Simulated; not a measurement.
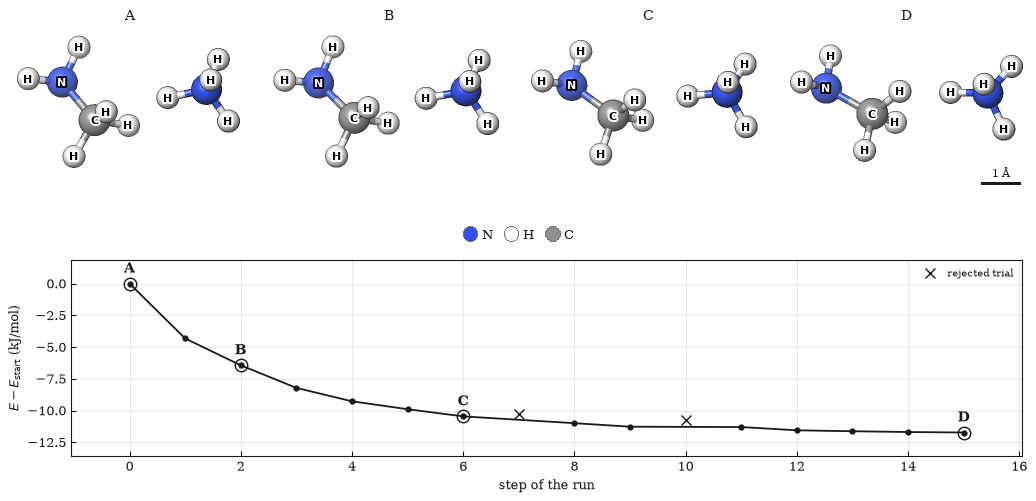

Frames of a relaxation of CH₉N₂ (charge +1) (coarse preliminary run), marked on the history of the run. Style: ball-and-stick. Shown from a free direction.

Theory: RKS PBE-D4/def2-SVP.

Input file:
```yaml
crystal:
  periodic: [false, false, false]
  atoms:
    - {symbol: N, position_ang: [0.402200, 0.117200, -2.082800]}
    - {symbol: H, position_ang: [1.377800, -0.155200, -2.258200]}
    - {symbol: H, position_ang: [-0.219400, -0.657900, -2.346300]}
    - {symbol: H, position_ang: [0.177900, 0.947500, -2.643100]}
    - {symbol: H, position_ang: [0.276800, 0.327400, -1.054400]}
    - {symbol: C, position_ang: [0.238900, -0.012500, 1.272000]}
    - {symbol: N, position_ang: [-0.959900, -0.408900, 1.951700]}
    - {symbol: H, position_ang: [0.100100, 0.811700, 0.519700]}
    - {symbol: H, position_ang: [0.677900, -0.887600, 0.788400]}
    - {symbol: H, position_ang: [0.954700, 0.354300, 2.005500]}
    - {symbol: H, position_ang: [-1.675500, -0.773200, 1.335700]}
    - {symbol: H, position_ang: [-1.351600, 0.337200, 2.512000]}
basis:
  gaussian: {orbitals: def2-SVP}
total_charge: 1
hamiltonian: {xc: pbe, dispersion: d4}
relax: {f_tol: 0.03, max_steps: 250}
```

Command:
```bash
dft run in.yaml --threads 4 --pin off --events-out ev --progress --plain --max-ram 9574MiB
```

**Describe the path.**

The energy falls by 11.7 kJ/mol in 13 accepted moves (15 points after the start). Largest force component: 1.1 eV/Å at the start, 0.0094 eV/Å at the end. The line search rejected the trial steps at points 7, 10 of the run. The forces were under the threshold at step 12, but the run went on from there. H8 moves most after the best rigid fit: 0.88 Å. By element the largest moves are H 0.88 Å, N 0.38 Å, C 0.26 Å. Some distances before and after: C6–H8 1.125 → 1.173 Å, N1–H5 1.057 → 1.082 Å, C6–N7 1.434 → 1.412 Å, C6–H10 1.089 → 1.109 Å. Bond angles that change, for instance: H8–C6–H9 109.9° → 105.1°, C6–N7–H12 112.5° → 115.8°, N7–C6–H9 108.9° → 111.6°. The run took 9.5 s on 4 threads of Arm Neoverse V2 (shared host). From step 0 to 2: H11 moves most (0.17 Å), energy −6.44 kJ/mol. From step 2 to 6: H11 moves most (0.39 Å), energy −4.02 kJ/mol. From step 6 to 15: H8 moves most (0.41 Å), energy −1.27 kJ/mol.

```json
{"step": "0", "E − E(0), kJ/mol": "0.00", "largest force component, eV/Å": "1.0909", "note": ""}
{"step": "1", "E − E(0), kJ/mol": "-4.32", "largest force component, eV/Å": "0.7772", "note": ""}
{"step": "2", "E − E(0), kJ/mol": "-6.44", "largest force component, eV/Å": "0.5018", "note": ""}
{"step": "3", "E − E(0), kJ/mol": "-8.21", "largest force component, eV/Å": "0.5667", "note": ""}
{"step": "4", "E − E(0), kJ/mol": "-9.27", "largest force component, eV/Å": "0.1242", "note": ""}
{"step": "5", "E − E(0), kJ/mol": "-9.90", "largest force component, eV/Å": "0.1029", "note": ""}
{"step": "6", "E − E(0), kJ/mol": "-10.46", "largest force component, eV/Å": "0.0789", "note": ""}
{"step": "7", "E − E(0), kJ/mol": "-10.28", "largest force component, eV/Å": "0.3955", "note": "rejected"}
{"step": "8", "E − E(0), kJ/mol": "-11.00", "largest force component, eV/Å": "0.0477", "note": ""}
{"step": "9", "E − E(0), kJ/mol": "-11.27", "largest force component, eV/Å": "0.0728", "note": ""}
{"step": "10", "E − E(0), kJ/mol": "-10.74", "largest force component, eV/Å": "0.2139", "note": "rejected"}
{"step": "11", "E − E(0), kJ/mol": "-11.30", "largest force component, eV/Å": "0.1359", "note": ""}
{"step": "12", "E − E(0), kJ/mol": "-11.56", "largest force component, eV/Å": "0.0168", "note": ""}
{"step": "13", "E − E(0), kJ/mol": "-11.63", "largest force component, eV/Å": "0.0756", "note": ""}
{"step": "14", "E − E(0), kJ/mol": "-11.69", "largest force component, eV/Å": "0.0404", "note": ""}
{"step": "15", "E − E(0), kJ/mol": "-11.73", "largest force component, eV/Å": "0.0094", "note": ""}
```
